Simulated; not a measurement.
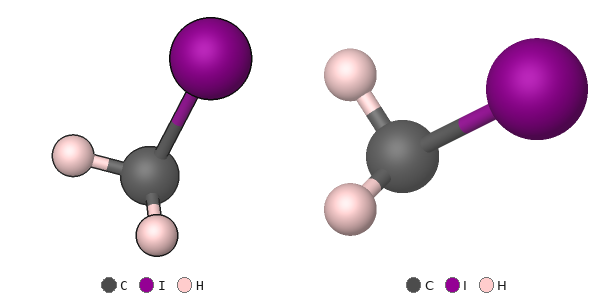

Figure made from data computed with an electronic-structure code.

The same structure drawn twice, from different directions.

The species has charge −1 and is a spin singlet.

What is the molecular formula?

CH2I(-), 4 atoms: 1 carbon, 2 hydrogen and 1 iodine.

Which point group does it belong to?

Cs.

How many sets of symmetry-equivalent atoms are there?

3: 1 C, 1 I, 2 H.

Run time: the PBE0-D4/def2-TZVPD run behind this (4 atoms in its input) needed 32 s of wall time on 2 threads of AMD EPYC 7571. The host was shared with other jobs. The program was a development build.
